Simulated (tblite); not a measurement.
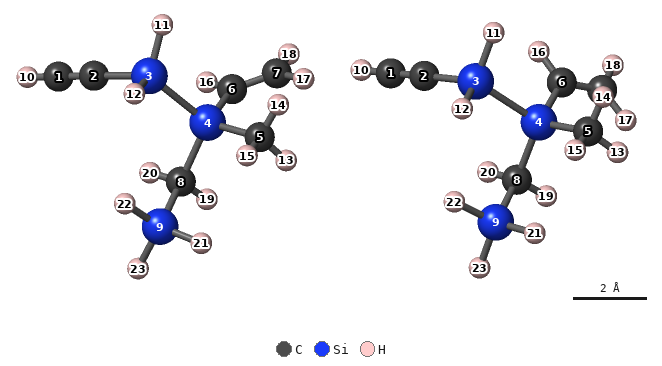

Two geometries of C₆H₁₄Si₃, drawn at one scale. One is the start of a relaxation, the other its converged end. A ball-and-stick model, seen from a free direction.

All numbers below come from tblite 0.8.0, GFN2-xTB geometry optimisation, gas phase. 

Q: Which geometry has the lower energy?

A: The left one is the relaxed one. The atom that moves furthest after the best rigid fit is H17 (1.50 Å). By element the largest moves are H 1.50 Å, C 0.59 Å, Si 0.23 Å. Some distances before and after: C8–Si9 1.842 → 1.898 Å, Si4–C5 1.855 → 1.908 Å, Si4–C8 1.880 → 1.918 Å, Si3–Si4 2.356 → 2.329 Å. Bond angles that change, for instance: Si4–Si3–H11 108.2° → 114.8°, C2–Si3–H12 111.6° → 105.4°, Si4–Si3–H12 108.7° → 114.9°. Groups turn about Si4–C6 by about 55°. After 150 geometry steps the energy has fallen by 26.2 kJ/mol. Cost: 3.2 s on 1 thread of Arm Neoverse N1, on a shared host.
